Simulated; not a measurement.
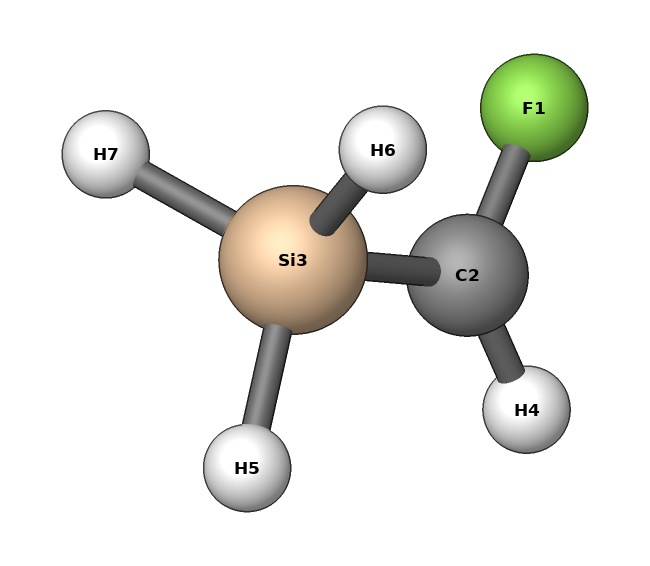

The questions are on Mulliken charges. Charge 0, doublet. The computed structure is the end point of a PBE-D4/def2-SVP optimisation. No frequency run is at hand to confirm it as a minimum. Method: UKS PBE-D4/def2-SVP.

Give the Mulliken charges atom by atom.

```
atom  value (e)
  F1      −0.16
  C2      −0.02
 Si3       0.27
  H4       0.06
  H5      −0.05
  H6      −0.05
  H7      −0.05
```

Mulliken values depend strongly on the basis set and can even reverse the polarity of a bond.

Run time: the run behind this (7 atoms in its input) took 54 s of wall time on 2 threads of Arm Neoverse V1. The host was shared, and the program was a development build.
